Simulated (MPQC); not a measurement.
# One shape, several levels: CH3Cl (chloromethane)

Aim: a comparison of 6 runs (HF/STO-3G, HF/3-21G, B3LYP/6-31G*, BP86/6-31G*, PBE0/def2-SVP, MP2/6-31+G*) of CH3Cl (chloromethane). 

Program for the calculation: MPQC 2.3.1.

## (1) The structure to begin with

CH3Cl: 5 atoms, total charge 0, spin state singlet. SMILES: `CCl`. Geometry: relaxed at PBE0-D4/def2-TZVP.

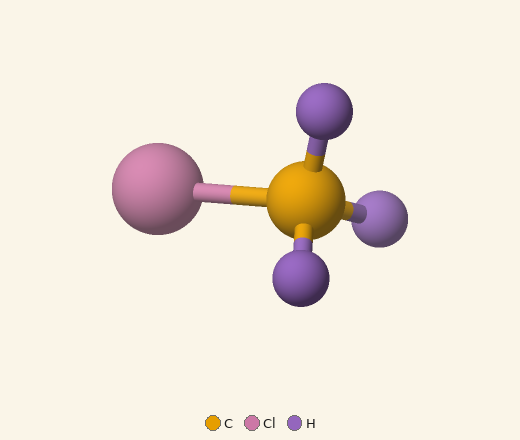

The structure, seen from a chosen angle (carbon amber, chlorine pink, hydrogen purple).

## (2) Energy and gradient at HF/STO-3G (run 1)

The input, mol.in:

```
molecule<Molecule>: (
  symmetry = c1
  unit = bohr
  { atoms geometry } = {
    C  [ -0.22846789 0.01889726 0.09694295 ]
    Cl [ 2.77676357 -0.54953236 -1.27084082 ]
    H  [ -0.53819400 -1.35191007 1.59625166 ]
    H  [ -1.66295899 -0.18349241 -1.36079178 ]
    H  [ -0.25284536 1.92695373 0.86001436 ]
  }
)
basis<GaussianBasisSet>: (
  name = "STO-3G"
  molecule = $:molecule
  basisdir = "."
  puream = yes
)
mpqc: (
  checkpoint = no
  savestate = no
  restart = no
  do_energy = yes
  do_gradient = yes
  optimize = no
  mole<CLHF>: (
    molecule = $:molecule
    basis = $:basis
    total_charge = 0
    memory = 1000000000
    print_evals = yes
    print_npa = yes
    maxiter = 120
    value_accuracy = 1e-08
    guess_wavefunction<CLHF>: (
      molecule = $:molecule
      total_charge = 0
      memory = 1000000000
      value_accuracy = 1e-3
      basis<GaussianBasisSet>: (
        name = "STO-2G"
        molecule = $:molecule
      )
    )
  )
)
```

The basis set STO-3G is read from a file made from the Basis Set Exchange's data (not shown).

Run with:

```
$ mpqc mol.in > mol.out
```

What it wrote:

```text
MPQC: Massively Parallel Quantum Chemistry
                                   Version 2.3.1

  Using IntegralV3 by default for molecular integrals evaluation

      CLSCF::init: total charge = 0

      docc = [ 13 ]
      nbasis = 17

  CLSCF::init: total charge = 0

  docc = [ 13 ]
  nbasis = 17

  Molecular formula CH3Cl

  MPQC options:
    matrixkit     = <ReplSCMatrixKit>
    restart       = no
    checkpoint    = no
    savestate     = no
    do_energy     = yes
    do_gradient   = yes
    optimize      = no
    write_pdb     = no
    print_mole    = yes
    print_timings = yes

  SCF::compute: energy accuracy = 1.0000000e-08

  nuclear repulsion energy =   51.5382871241

[... 6 lines left out ...]
      nuclear repulsion energy =   51.5382871241
[... 12 lines left out ...]
      iter     3 energy = -480.2685516458 delta = 2.69264e-02
[... 6 lines left out ...]
      total scf energy = -480.2693240888
[... 13 lines left out ...]
  iter     3 energy = -493.7224249418 delta = 2.28144e-03
[... 2 lines left out ...]
  iter     6 energy = -493.7224363006 delta = 1.51038e-05
[... 2 lines left out ...]
  iter     9 energy = -493.7224363008 delta = 1.39455e-08
[... 23 lines left out ...]
  Gradient of the MolecularEnergy:
[... 87 lines left out ...]
  input:                      0.01 0.01
```

Wall time 0.2 s (1 thread of Arm Neoverse N1, shared host).

## (3) Energy and gradient at HF/3-21G (run 2)

The input, job.in:

```
% emacs should use -*- KeyVal -*- mode
molecule<Molecule>: (
  symmetry = c1
  unit = bohr
  { atoms geometry } = {
    C  [ -0.22846789 0.01889726 0.09694295 ]
    Cl [ 2.77676357 -0.54953236 -1.27084082 ]
    H  [ -0.53819400 -1.35191007 1.59625166 ]
    H  [ -1.66295899 -0.18349241 -1.36079178 ]
    H  [ -0.25284536 1.92695373 0.86001436 ]
  }
)
basis<GaussianBasisSet>: (
  name = "3-21G"
  molecule = $:molecule
  basisdir = "."
  puream = yes
)
mpqc: (
  checkpoint = no
  savestate = no
  restart = no
  do_energy = yes
  do_gradient = yes
  optimize = no
  mole<CLHF>: (
    molecule = $:molecule
    basis = $:basis
    total_charge = 0
    memory = 1000000000
    print_evals = yes
    print_npa = yes
    maxiter = 120
    value_accuracy = 1e-08
    guess_wavefunction<ExtendedHuckelWfn>: (
      molecule = $:molecule
      total_charge = 0
      multiplicity = 1
      basis<GaussianBasisSet>: (
        name = "STO-3G"
        molecule = $:molecule
      )
    )
  )
)
```

The basis set 3-21G is read from a file made from the Basis Set Exchange's data (not shown).

Run with:

```
$ mpqc job.in > job.out
```

What it wrote:

```text
MPQC: Massively Parallel Quantum Chemistry
                                   Version 2.3.1

  Using IntegralV3 by default for molecular integrals evaluation

  CLSCF::init: total charge = 0

  docc = [ 13 ]
  nbasis = 28

  Molecular formula CH3Cl

  The following keywords in "job.in" were ignored:
    mpqc:mole:guess_wavefunction:multiplicity

  MPQC options:
    matrixkit     = <ReplSCMatrixKit>
    restart       = no
    checkpoint    = no
    savestate     = no
    do_energy     = yes
    do_gradient   = yes
    optimize      = no
    write_pdb     = no
    print_mole    = yes
    print_timings = yes

  SCF::compute: energy accuracy = 1.0000000e-08

  nuclear repulsion energy =   51.5382871241

[... 20 lines left out ...]
  iter     1 energy = -494.4093696802 delta = 2.89153e-01
[... 1 line left out ...]
  iter     3 energy = -496.6822820415 delta = 1.71997e-02
[... 1 line left out ...]
  iter     5 energy = -496.6844774584 delta = 1.36626e-03
[... 1 line left out ...]
  iter     7 energy = -496.6844913884 delta = 1.19850e-04
[... 1 line left out ...]
  iter     9 energy = -496.6844915091 delta = 4.35256e-06
[... 1 line left out ...]
  iter    11 energy = -496.6844915091 delta = 1.10876e-07
[... 12 lines left out ...]
  total scf energy = -496.6844915091
[... 11 lines left out ...]
  Gradient of the MolecularEnergy:
[... 51 lines left out ...]
  SCF Parameters:
    maxiter = 120
    density_reset_frequency = 10
    level_shift = 0.000000

  CLSCF Parameters:
    charge = 0.0000000000
    ndocc = 13
    docc = [ 13 ]

                               CPU Wall
mpqc:                         0.32 0.32
  NAO:                        0.00 0.00
  calc:                       0.30 0.30
    compute gradient:         0.07 0.07
      nuc rep:                0.00 0.00
      one electron gradient:  0.00 0.00
      overlap gradient:       0.00 0.00
      two electron gradient:  0.06 0.06
        contribution:         0.06 0.06
        setup:                0.00 0.00
    vector:                   0.23 0.23
[... 5 lines of this table left out ...]
        ao_gmat:              0.21 0.21
        init pmax:            0.00 0.00
        local data:           0.00 0.00
        setup:                0.00 0.00
        sum:                  0.00 0.00
        symm:                 0.00 0.00
  input:                      0.01 0.01
```

Wall time 0.4 s (1 thread of Arm Neoverse N1, shared host).

Runs 3 to 5 aren't shown in full; the table further down has their settings and results.

## (4) Energy and gradient at MP2/6-31+G(d) (spherical functions) (run 6)

The input, job.in:

```
% emacs should use -*- KeyVal -*- mode
molecule<Molecule>: (
    symmetry = c1
    unit = bohr
    { atoms geometry } = {
        C  [ -0.22846789 0.01889726 0.09694295 ]
        Cl [ 2.77676357 -0.54953236 -1.27084082 ]
        H  [ -0.53819400 -1.35191007 1.59625166 ]
        H  [ -1.66295899 -0.18349241 -1.36079178 ]
        H  [ -0.25284536 1.92695373 0.86001436 ]
    }
)
basis<GaussianBasisSet>: (
    name = "6-31+G*"
    molecule = $:molecule
    basisdir = "."
    puream = yes
)
mpqc: (
    checkpoint = no
    savestate = no
    restart = no
    do_energy = yes
    do_gradient = yes
    optimize = no
    mole<MBPT2>: (
        molecule = $:molecule
        basis = $:basis
        memory = 1000000000
        method = mp
        nfzc = 6
        reference<CLHF>: (
            molecule = $:molecule
            basis = $:basis
            total_charge = 0
            memory = 1000000000
            print_evals = yes
            maxiter = 120
            value_accuracy = 1e-08
            guess_wavefunction<CLHF>: (
                molecule = $:molecule
                total_charge = 0
                memory = 1000000000
                value_accuracy = 1e-3
                basis<GaussianBasisSet>: (
                    name = "MINI (Huzinaga)"
                    molecule = $:molecule
                )
            )
        )
    )
)
```

The basis set 6-31+G* is read from a file made from the Basis Set Exchange's data (not shown).

Run with:

```
$ mpqc job.in > job.out
```

What it wrote:

```text
MPQC: Massively Parallel Quantum Chemistry
                                   Version 2.3.1

  Using IntegralV3 by default for molecular integrals evaluation

      CLSCF::init: total charge = 0

      docc = [ 13 ]
      nbasis = 17

  CLSCF::init: total charge = 0

  docc = [ 13 ]
  nbasis = 46

  Molecular formula CH3Cl

  MPQC options:
    matrixkit     = <ReplSCMatrixKit>
    restart       = no
    checkpoint    = no
    savestate     = no
    do_energy     = yes
    do_gradient   = yes
    optimize      = no
    write_pdb     = no
    print_mole    = yes
    print_timings = yes
  Using symmetric orthogonalization.
  n(basis):            46
  Maximum orthogonalization residual = 5.74291
  Minimum orthogonalization residual = 0.001347

[... 16 lines left out ...]
  nuclear repulsion energy =   51.5382871241
[... 19 lines left out ...]
      iter     2 energy = -496.5108621812 delta = 8.03834e-02
[... 6 lines left out ...]
      total scf energy = -496.5221240333
[... 9 lines left out ...]
  iter     3 energy = -499.0886835189 delta = 6.86223e-03
[... 2 lines left out ...]
  iter     6 energy = -499.0921008493 delta = 4.29656e-04
[... 2 lines left out ...]
  iter     9 energy = -499.0921019226 delta = 1.03895e-05
[... 2 lines left out ...]
  iter    12 energy = -499.0921019226 delta = 6.25895e-08
[... 99 lines left out ...]
  Gradient of the MolecularEnergy:
[... 122 lines left out ...]
  input:                               0.01 0.01
```

Run time: 8.1 s. Hardware: 1 thread of Arm Neoverse N1, shared host; peak memory 0.15 GiB.

## (5) The series

```csv
run,level,starting guess,integration grid,frozen core orbitals,energy (Eh),HOMO energy (eV),LUMO energy (eV),HOMO–LUMO gap (eV),wall time
1,HF/STO-3G,STO-2G,–,–,-493.722436,-10.38,10.35,20.74,0.2 s
2,HF/3-21G,huckel STO-3G,–,–,-496.684492,-11.89,5.63,17.52,0.4 s
3,B3LYP/6-31G* (spherical functions),MINI (Huzinaga),xfine,–,-500.104043,-8.05,0.98,9.03,17 s
4,BP86/6-31G* (spherical functions),3-21G,xfine,–,-500.127940,-6.99,0.01,6.99,17 s
5,PBE0/def2-SVP,STO-3G,xfine,–,-499.728423,-8.18,1.45,9.62,24 s
6,MP2/6-31+G* (spherical functions),MINI (Huzinaga),–,6,-499.352882,-11.87,2.15,14.03,8.1 s
```

## (6) What came out

| quantity | value |
| --- | --- |
| run 6: total energy | -499.35288 Eh |
| run 6: HOMO energy (Hartree–Fock orbitals) | -11.87 eV |
| run 6: LUMO energy (Hartree–Fock orbitals) | 2.15 eV |
| run 6: HOMO–LUMO gap (Hartree–Fock orbitals) | 14.03 eV |
| run 6: correlation energy (6 core orbitals frozen) | -260.8 mEh |
| run 6: largest force on an atom | 0.204 eV/Å |

**Reading.** Among the runs that give it from their own density at one geometry, the HOMO–LUMO gap runs from 6.99 eV (BP86/6-31G*) to 20.74 eV (HF/STO-3G). Basis or surroundings differ between these two runs. Totals of different functionals can't be ranked against each other. All runs together took 67 s, the longest 24 s.
